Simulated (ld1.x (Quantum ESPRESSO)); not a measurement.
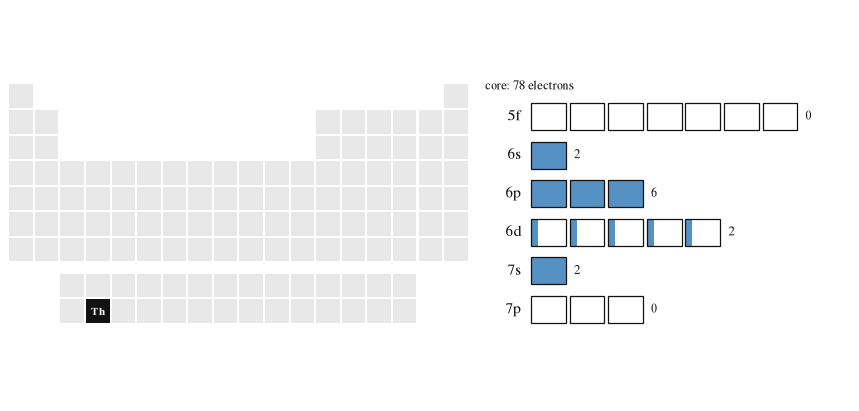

Left, the place of thorium in the periodic table; right, the valence shells of the reference configuration: a box for each of the 2l + 1 orbitals, shaded by the share of the shell that is filled, with the electron count at the right.

# Th: pseudopotential generation (part 1 of 2)

System: thorium (Th, Z = 90), core [Xe] 4f14 5d10, reference valence 5f0 6s2 6p6 6d2 7s2 7p0, valence charge 12.
Method: TM potential, LDA (PZ), scalar-relativistic, made with ld1.x (Quantum ESPRESSO) 7.5.

**Output**
```
     Program LD1 v.7.5
     --------------------------- All-electron run ----------------------------

     Th
     scalar relativistic calculation

     atomic number is 90.00
     dft =PZ   lsd =0 sic =0 latt =0  beta=0.20 tr2=1.0E-14
     Exchange-correlation= PZ
                           (   1   1   0   0   0   0   0)
     mesh =1289 r(mesh) =  99.50325 a.u. xmin = -7.00 dx = 0.01250
     1 Ry =  13.60569312 eV, c = 137.03599908

     n l     nl                  e(Ry)          e(Ha)          e(eV)
     1 0     1S 1( 2.00)     -8083.4838     -4041.7419   -109981.4004
     2 0     2S 1( 2.00)     -1499.0404      -749.5202    -20395.4837
     2 1     2P 1( 6.00)     -1254.3374      -627.1687    -17066.1291
     3 0     3S 1( 2.00)      -375.6835      -187.8417     -5111.4342
     3 1     3P 1( 6.00)      -307.4057      -153.7029     -4182.4677
     4 0     4S 1( 2.00)       -94.3935       -47.1968     -1284.2896
     4 1     4P 1( 6.00)       -72.0769       -36.0384      -980.6559
     3 2     3D 1(10.00)      -246.2382      -123.1191     -3350.2412
     5 0     5S 1( 2.00)       -20.8263       -10.4131      -283.3560
     5 1     5P 1( 6.00)       -14.0045        -7.0023      -190.5413
     4 2     4D 1(10.00)       -48.9803       -24.4902      -666.4114
     6 0     6S 1( 2.00)        -3.3929        -1.6965       -46.1630
     5 2     5D 1(10.00)        -6.6857        -3.3429       -90.9639
     4 3     4F 1(14.00)       -24.2343       -12.1171      -329.7244
     6 1     6P 1( 6.00)        -1.7254        -0.8627       -23.4759
     5 3     5F 1( 0.00)        -0.2931        -0.1465        -3.9874
     6 2     6D 1( 2.00)        -0.2360        -0.1180        -3.2114
     7 0     7S 1( 2.00)        -0.3361        -0.1681        -4.5732
     7 1     7P 1( 0.00)        -0.0983        -0.0491        -1.3369

     final scf error:  5.3E-15 reached in  32 iterations

     Etot =  -52868.530616 Ry,  -26434.265308 Ha, -719313.003428 eV

     Ekin =   61681.628240 Ry,   30840.814120 Ha,  839221.305160 eV
     Encl = -133416.667677 Ry,  -66708.333839 Ha,-1815226.237906 eV
     Eh   =   19746.917358 Ry,    9873.458679 Ha,  268670.497694 eV
     Exc  =    -880.408537 Ry,    -440.204268 Ha,  -11978.568376 eV

     normalization and overlap integrals

     s(1S/1S) =  1.000000  <r> =   0.0141  <r2> =    0.0003  r(max) =   0.0084
     s(2S/2S) =  1.000000  <r> =   0.0592  <r2> =    0.0042  r(max) =   0.0498
     s(2P/2P) =  1.000000  <r> =   0.0549  <r2> =    0.0037  r(max) =   0.0423
     s(3S/3S) =  1.000000  <r> =   0.1528  <r2> =    0.0267  r(max) =   0.1405
     s(3P/3P) =  1.000000  <r> =   0.1566  <r2> =    0.0285  r(max) =   0.1441
     s(4S/4S) =  1.000000  <r> =   0.3318  <r2> =    0.1242  r(max) =   0.3167
     s(4P/4P) =  1.000000  <r> =   0.3567  <r2> =    0.1445  r(max) =   0.3371
     s(3D/3D) =  1.000000  <r> =   0.1422  <r2> =    0.0236  r(max) =   0.1165
     s(5S/5S) =  1.000000  <r> =   0.6968  <r2> =    0.5425  r(max) =   0.6621
     s(5P/5P) =  1.000000  <r> =   0.7848  <r2> =    0.6911  r(max) =   0.7318
     s(4D/4D) =  1.000000  <r> =   0.3709  <r2> =    0.1583  r(max) =   0.3371
     s(6S/6S) =  1.000000  <r> =   1.5311  <r2> =    2.6170  r(max) =   1.4017
     s(5D/5D) =  1.000000  <r> =   0.9291  <r2> =    0.9804  r(max) =   0.8396
     s(4F/4F) =  1.000000  <r> =   0.3703  <r2> =    0.1610  r(max) =   0.2975
     s(6P/6P) =  1.000000  <r> =   1.8761  <r2> =    3.9585  r(max) =   1.6698
     s(5F/5F) =  1.000000  <r> =   1.5980  <r2> =    3.2040  r(max) =   1.1476
     s(6D/6D) =  1.000000  <r> =   3.1448  <r2> =   11.6752  r(max) =   2.4295
     s(7S/7S) =  1.000000  <r> =   4.0393  <r2> =   18.3962  r(max) =   3.4910
     s(7P/7P) =  1.000000  <r> =   5.8437  <r2> =   38.9934  r(max) =   4.8924

     ------------------------ End of All-electron run ------------------------

     --------------------- Generating NC pseudopotential ---------------------

      Generating local pot.: lloc=2, matching radius rcloc =   2.6000

      Computing core charge for nlcc:

       r > 1.25 : true rho core
      Core charge pseudized with two Bessel functions
      Integrated core pseudo-charge :  26.90

      Wfc   6S  rcut= 1.916  Using Troullier-Martins method

      Wfc   6P  rcut= 3.239  Using Troullier-Martins method

      Wfc   5F  rcut= 1.492  Using Troullier-Martins method

     ------------------- End of pseudopotential generation -------------------

     --------------------------- All-electron run ----------------------------

     Th
     scalar relativistic calculation

     atomic number is 90.00
     dft =PZ   lsd =0 sic =0 latt =0  beta=0.20 tr2=1.0E-14
     Exchange-correlation= PZ
                           (   1   1   0   0   0   0   0)
     mesh =1289 r(mesh) =  99.50325 a.u. xmin = -7.00 dx = 0.01250
     1 Ry =  13.60569312 eV, c = 137.03599908

     n l     nl                  e(Ry)          e(Ha)          e(eV)
     1 0     1S 1( 2.00)     -8083.4838     -4041.7419   -109981.4004
     2 0     2S 1( 2.00)     -1499.0404      -749.5202    -20395.4837
     2 1     2P 1( 6.00)     -1254.3374      -627.1687    -17066.1291
     3 0     3S 1( 2.00)      -375.6835      -187.8417     -5111.4342
     3 1     3P 1( 6.00)      -307.4057      -153.7029     -4182.4677
     4 0     4S 1( 2.00)       -94.3935       -47.1968     -1284.2896
     4 1     4P 1( 6.00)       -72.0769       -36.0384      -980.6559
     3 2     3D 1(10.00)      -246.2382      -123.1191     -3350.2412
     5 0     5S 1( 2.00)       -20.8263       -10.4131      -283.3560
     5 1     5P 1( 6.00)       -14.0045        -7.0023      -190.5413
     4 2     4D 1(10.00)       -48.9803       -24.4902      -666.4114
     6 0     6S 1( 2.00)        -3.3929        -1.6965       -46.1630
     5 2     5D 1(10.00)        -6.6857        -3.3429       -90.9639
     4 3     4F 1(14.00)       -24.2343       -12.1171      -329.7244
     6 1     6P 1( 6.00)        -1.7254        -0.8627       -23.4759
     5 3     5F 1( 0.00)        -0.2931        -0.1465        -3.9874
     6 2     6D 1( 2.00)        -0.2360        -0.1180        -3.2114
     7 0     7S 1( 2.00)        -0.3361        -0.1681        -4.5732
     7 1     7P 1( 0.00)        -0.0983        -0.0491        -1.3369

     final scf error:  5.3E-15 reached in  32 iterations

     Etot =  -52868.530616 Ry,  -26434.265308 Ha, -719313.003428 eV

     Ekin =   61681.628240 Ry,   30840.814120 Ha,  839221.305160 eV
     Encl = -133416.667677 Ry,  -66708.333839 Ha,-1815226.237906 eV
     Eh   =   19746.917358 Ry,    9873.458679 Ha,  268670.497694 eV
     Exc  =    -880.408537 Ry,    -440.204268 Ha,  -11978.568376 eV

     normalization and overlap integrals

     s(1S/1S) =  1.000000  <r> =   0.0141  <r2> =    0.0003  r(max) =   0.0084
     s(2S/2S) =  1.000000  <r> =   0.0592  <r2> =    0.0042  r(max) =   0.0498
     s(2P/2P) =  1.000000  <r> =   0.0549  <r2> =    0.0037  r(max) =   0.0423
     s(3S/3S) =  1.000000  <r> =   0.1528  <r2> =    0.0267  r(max) =   0.1405
     s(3P/3P) =  1.000000  <r> =   0.1566  <r2> =    0.0285  r(max) =   0.1441
     s(4S/4S) =  1.000000  <r> =   0.3318  <r2> =    0.1242  r(max) =   0.3167
     s(4P/4P) =  1.000000  <r> =   0.3567  <r2> =    0.1445  r(max) =   0.3371
     s(3D/3D) =  1.000000  <r> =   0.1422  <r2> =    0.0236  r(max) =   0.1165
     s(5S/5S) =  1.000000  <r> =   0.6968  <r2> =    0.5425  r(max) =   0.6621
     s(5P/5P) =  1.000000  <r> =   0.7848  <r2> =    0.6911  r(max) =   0.7318
     s(4D/4D) =  1.000000  <r> =   0.3709  <r2> =    0.1583  r(max) =   0.3371
     s(6S/6S) =  1.000000  <r> =   1.5311  <r2> =    2.6170  r(max) =   1.4017
     s(5D/5D) =  1.000000  <r> =   0.9291  <r2> =    0.9804  r(max) =   0.8396
     s(4F/4F) =  1.000000  <r> =   0.3703  <r2> =    0.1610  r(max) =   0.2975
     s(6P/6P) =  1.000000  <r> =   1.8761  <r2> =    3.9585  r(max) =   1.6698
     s(5F/5F) =  1.000000  <r> =   1.5980  <r2> =    3.2040  r(max) =   1.1476
     s(6D/6D) =  1.000000  <r> =   3.1448  <r2> =   11.6752  r(max) =   2.4295
     s(7S/7S) =  1.000000  <r> =   4.0393  <r2> =   18.3962  r(max) =   3.4910
     s(7P/7P) =  1.000000  <r> =   5.8437  <r2> =   38.9934  r(max) =   4.8924

     ------------------------ End of All-electron run ------------------------

     Computing logarithmic derivative in   3.51296

       Warning: n=1, l=0 expected 0 nodes, found 1
       Setting wfc to zero for this iteration
       (This warning will only be printed once per wavefunction)

       Warning: n=2, l=1 expected 0 nodes, found 1
       Setting wfc to zero for this iteration
       (This warning will only be printed once per wavefunction)

     Computing logarithmic derivative in   3.51296
     Computing the partial wave expansion
     R is outside the sphere for l=    0 j= 0.00
     R is outside the sphere for l=    1 j= 0.00
       no projector for channel:   2
     R is outside the sphere for l=    3 j= 0.00

     ---------------------- Testing the pseudopotential ----------------------

     Th
     scalar relativistic calculation

     atomic number is 90.00   valence charge is 12.00
     dft =PZ   lsd =0 sic =0 latt =0  beta=0.20 tr2=1.0E-14
     mesh =1289 r(mesh) =  99.50325 xmin = -7.00 dx = 0.01250

     n l     nl             e AE (Ry)        e PS (Ry)    De AE-PS (Ry)
     4 3     5F   1( 0.00)       -0.29307       -0.29303       -0.00004
     1 0     6S   1( 2.00)       -3.39292       -3.39293        0.00001
     2 1     6P   1( 6.00)       -1.72545       -1.72545       -0.00000
     3 2     6D   1( 2.00)       -0.23603       -0.23603       -0.00000
     2 0     7S   1( 2.00)       -0.33612       -0.36667        0.03055  !
     3 1     7P   1( 0.00)       -0.09826       -0.10290        0.00464

     eps = 3.9E-15  iter = 18

     Etot =  -52868.530616 Ry,  -26434.265308 Ha, -719313.003428 eV
     Etotps =  -137.940377 Ry,     -68.970188 Ha,   -1876.774436 eV

     Ekin =      16.137179 Ry,       8.068589 Ha,     219.557500 eV
     Encl =    -128.171578 Ry,     -64.085789 Ha,   -1743.863152 eV
     Ehrt =      57.371925 Ry,      28.685962 Ha,     780.584805 eV
     Ecxc =     -76.716407 Ry,     -38.358203 Ha,   -1043.779885 eV
     (Ecc =     -63.880053 Ry,     -31.940026 Ha,    -869.132393 eV)
     Epseu=      -6.561496 Ry,      -3.280748 Ha,     -89.273704 eV

     ---------------------- End of pseudopotential test ----------------------
```

**Output of the test run (extracts)**
```
     ---------------------- Testing the pseudopotential ----------------------

     Th
     scalar relativistic calculation

     atomic number is 90.00   valence charge is 12.00
     dft =PZ   lsd =0 sic =0 latt =0  beta=0.20 tr2=1.0E-14
     mesh =1289 r(mesh) =  99.50325 xmin = -7.00 dx = 0.01250

     n l     nl             e AE (Ry)        e PS (Ry)    De AE-PS (Ry)
     4 3     5F   1( 0.00)       -0.29307       -0.29303       -0.00004
     1 0     6S   1( 2.00)       -3.39292       -3.39293        0.00001
     2 1     6P   1( 6.00)       -1.72545       -1.72545       -0.00000
     3 2     6D   1( 2.00)       -0.23603       -0.23603       -0.00000
     2 0     7S   1( 2.00)       -0.33612       -0.36667        0.03055  !
     3 1     7P   1( 0.00)       -0.09826       -0.10290        0.00464

     eps = 3.9E-15  iter = 18

     Etot =  -52868.530616 Ry,  -26434.265308 Ha, -719313.003428 eV
     Etotps =  -137.940377 Ry,     -68.970188 Ha,   -1876.774436 eV

     Ekin =      16.137179 Ry,       8.068589 Ha,     219.557500 eV
     Encl =    -128.171578 Ry,     -64.085789 Ha,   -1743.863152 eV
     Ehrt =      57.371925 Ry,      28.685962 Ha,     780.584805 eV
     Ecxc =     -76.716407 Ry,     -38.358203 Ha,   -1043.779885 eV
     (Ecc =     -63.880053 Ry,     -31.940026 Ha,    -869.132393 eV)
     Epseu=      -6.561496 Ry,      -3.280748 Ha,     -89.273704 eV

     ---------------------- End of pseudopotential test ----------------------

     ---------------------- Testing the pseudopotential ----------------------

     Th
     scalar relativistic calculation

     atomic number is 90.00   valence charge is 12.00
     dft =PZ   lsd =0 sic =0 latt =0  beta=0.20 tr2=1.0E-14
     mesh =1289 r(mesh) =  99.50325 xmin = -7.00 dx = 0.01250

     n l     nl             e AE (Ry)        e PS (Ry)    De AE-PS (Ry)
     4 3     5F   1( 0.00)       -0.73691       -0.77119        0.03428  !
     1 0     6S   1( 2.00)       -3.83927       -3.87181        0.03254  !
     2 1     6P   1( 6.00)       -2.16959       -2.19872        0.02913  !
     3 2     6D   1( 2.00)       -0.64933       -0.67239        0.02306  !
     2 0     7S   1( 1.00)       -0.71419       -0.77795        0.06376  !
     3 1     7P   1( 0.00)       -0.41514       -0.44766        0.03252  !

     eps = 5.7E-15  iter = 15

     Etot =  -52868.009188 Ry,  -26434.004594 Ha, -719305.909038 eV
     Etotps =  -137.372573 Ry,     -68.686286 Ha,   -1869.049069 eV
     dEtot_ae =       0.521428 Ry
     dEtot_ps =       0.567804 Ry,   Delta E=      -0.046376 Ry

     Ekin =      15.982758 Ry,       7.991379 Ha,     217.456494 eV
     Encl =    -122.581783 Ry,     -61.290892 Ha,   -1667.810127 eV
     Ehrt =      52.021232 Ry,      26.010616 Ha,     707.784921 eV
     Ecxc =     -76.237969 Ry,     -38.118985 Ha,   -1037.270417 eV
     (Ecc =     -63.880053 Ry,     -31.940026 Ha,    -869.132393 eV)
     Epseu=      -6.556810 Ry,      -3.278405 Ha,     -89.209940 eV

     ---------------------- End of pseudopotential test ----------------------

     ---------------------- Testing the pseudopotential ----------------------

     Th
     scalar relativistic calculation

     atomic number is 90.00   valence charge is 12.00
     dft =PZ   lsd =0 sic =0 latt =0  beta=0.20 tr2=1.0E-14
     mesh =1289 r(mesh) =  99.50325 xmin = -7.00 dx = 0.01250

     n l     nl             e AE (Ry)        e PS (Ry)    De AE-PS (Ry)
     4 3     5F   1( 0.00)       -1.24217       -1.32310        0.08093  !
     1 0     6S   1( 2.00)       -4.34841       -4.42397        0.07556  !
     2 1     6P   1( 6.00)       -2.67314       -2.74019        0.06705  !
     3 2     6D   1( 2.00)       -1.11047       -1.16458        0.05411  !
     2 0     7S   1( 0.00)       -1.12429       -1.23842        0.11413  !
     3 1     7P   1( 0.00)       -0.76441       -0.84339        0.07898  !

     eps = 2.5E-15  iter = 10

     Etot =  -52867.091889 Ry,  -26433.545945 Ha, -719293.428548 eV
     Etotps =  -136.368210 Ry,     -68.184105 Ha,   -1855.384017 eV
     dEtot_ae =       1.438727 Ry
     dEtot_ps =       1.572167 Ry,   Delta E=      -0.133440 Ry

     Ekin =      15.645286 Ry,       7.822643 Ha,     212.864967 eV
     Encl =    -116.167515 Ry,     -58.083757 Ha,   -1580.539556 eV
     Ehrt =      46.385526 Ry,      23.192763 Ha,     631.107232 eV
     Ecxc =     -75.661318 Ry,     -37.830659 Ha,   -1029.424672 eV
     (Ecc =     -63.880053 Ry,     -31.940026 Ha,    -869.132393 eV)
     Epseu=      -6.570190 Ry,      -3.285095 Ha,     -89.391988 eV

     ---------------------- End of pseudopotential test ----------------------

     ---------------------- Testing the pseudopotential ----------------------

     Th
     scalar relativistic calculation

     atomic number is 90.00   valence charge is 12.00
     dft =PZ   lsd =0 sic =0 latt =0  beta=0.20 tr2=1.0E-14
     mesh =1289 r(mesh) =  99.50325 xmin = -7.00 dx = 0.01250

     n l     nl             e AE (Ry)        e PS (Ry)    De AE-PS (Ry)
     4 3     5F   1( 0.00)       -1.92221       -2.00280        0.08059  !
     1 0     6S   1( 2.00)       -5.03634       -5.11218        0.07584  !
     2 1     6P   1( 6.00)       -3.33939       -3.41041        0.07102  !
     3 2     6D   1( 1.00)       -1.69628       -1.76167        0.06539  !
     2 0     7S   1( 0.00)       -1.62433       -1.78062        0.15629  !
     3 1     7P   1( 0.00)       -1.19248       -1.30893        0.11645  !

     eps = 9.7E-15  iter =  8

     Etot =  -52865.693292 Ry,  -26432.846646 Ha, -719274.399663 eV
     Etotps =  -134.909587 Ry,     -67.454794 Ha,   -1835.538446 eV
     dEtot_ae =       2.837324 Ry
     dEtot_ps =       3.030789 Ry,   Delta E=      -0.193465 Ry

     Ekin =      14.580537 Ry,       7.290268 Ha,     198.378309 eV
     Encl =    -107.749186 Ry,     -53.874593 Ha,   -1466.002365 eV
     Ehrt =      39.944373 Ry,      19.972186 Ha,     543.470876 eV
     Ecxc =     -75.032937 Ry,     -37.516468 Ha,   -1020.875112 eV
     (Ecc =     -63.880053 Ry,     -31.940026 Ha,    -869.132393 eV)
     Epseu=      -6.652374 Ry,      -3.326187 Ha,     -90.510154 eV

     ---------------------- End of pseudopotential test ----------------------

     ---------------------- Testing the pseudopotential ----------------------

     Th
     scalar relativistic calculation

     atomic number is 90.00   valence charge is 12.00
     dft =PZ   lsd =0 sic =0 latt =0  beta=0.20 tr2=1.0E-14
     mesh =1289 r(mesh) =  99.50325 xmin = -7.00 dx = 0.01250

     n l     nl             e AE (Ry)        e PS (Ry)    De AE-PS (Ry)
     4 3     5F   1( 1.00)       -0.10362       -0.11171        0.00809  !
     1 0     6S   1( 2.00)       -3.20142       -3.21253        0.01111  !
     2 1     6P   1( 6.00)       -1.58339       -1.58700        0.00361
     3 2     6D   1( 1.00)       -0.18356       -0.19220        0.00864  !
     2 0     7S   1( 2.00)       -0.31123       -0.33467        0.02344  !
     3 1     7P   1( 0.00)       -0.09216       -0.09539        0.00323

     eps = 6.8E-15  iter = 17

     Etot =  -52868.519777 Ry,  -26434.259889 Ha, -719312.855954 eV
     Etotps =  -137.926144 Ry,     -68.963072 Ha,   -1876.580792 eV
     dEtot_ae =       0.010839 Ry
     dEtot_ps =       0.014233 Ry,   Delta E=      -0.003393 Ry

     Ekin =      22.715127 Ry,      11.357563 Ha,     309.055046 eV
     Encl =    -129.736231 Ry,     -64.868116 Ha,   -1765.151350 eV
     Ehrt =      58.787327 Ry,      29.393664 Ha,     799.842333 eV
     Ecxc =     -77.189878 Ry,     -38.594939 Ha,   -1050.221793 eV
     (Ecc =     -63.880053 Ry,     -31.940026 Ha,    -869.132393 eV)
     Epseu=     -12.502489 Ry,      -6.251244 Ha,    -170.105028 eV

     ---------------------- End of pseudopotential test ----------------------

     ---------------------- Testing the pseudopotential ----------------------

     Th
     scalar relativistic calculation

     atomic number is 90.00   valence charge is 12.00
     dft =PZ   lsd =0 sic =0 latt =0  beta=0.20 tr2=1.0E-14
     mesh =1289 r(mesh) =  99.50325 xmin = -7.00 dx = 0.01250

     n l     nl             e AE (Ry)        e PS (Ry)    De AE-PS (Ry)
     4 3     5F   1( 0.00)       -0.22388       -0.25246        0.02858  !
     1 0     6S   1( 2.00)       -3.31951       -3.34538        0.02587  !
     2 1     6P   1( 6.00)       -1.65866       -1.67916        0.02050  !
     3 2     6D   1( 3.00)       -0.19556       -0.20538        0.00982  !
     2 0     7S   1( 1.00)       -0.31028       -0.34809        0.03780  !
     3 1     7P   1( 0.00)       -0.08710       -0.09574        0.00864  !

     eps = 9.1E-15  iter = 16

     Etot =  -52868.423196 Ry,  -26434.211598 Ha, -719311.541899 eV
     Etotps =  -137.803521 Ry,     -68.901760 Ha,   -1874.912411 eV
     dEtot_ae =       0.107420 Ry
     dEtot_ps =       0.136856 Ry,   Delta E=      -0.029436 Ry

     Ekin =      16.520269 Ry,       8.260135 Ha,     224.769716 eV
     Encl =    -129.008803 Ry,     -64.504401 Ha,   -1755.254178 eV
     Ehrt =      57.893387 Ry,      28.946693 Ha,     787.679653 eV
     Ecxc =     -76.690935 Ry,     -38.345467 Ha,   -1043.433327 eV
     (Ecc =     -63.880053 Ry,     -31.940026 Ha,    -869.132393 eV)
     Epseu=      -6.517439 Ry,      -3.258720 Ha,     -88.674276 eV

     ---------------------- End of pseudopotential test ----------------------
```

(Continued in part 2.) Outcome of the run: generated; the pseudo-atom misses its reference levels by up to 0.42 eV (7s, which has no pseudo-wave of its own); ld1.x warns of wrong node counts.

The calculation behind this took 3.9 s of wall time on one thread (processor not recorded).
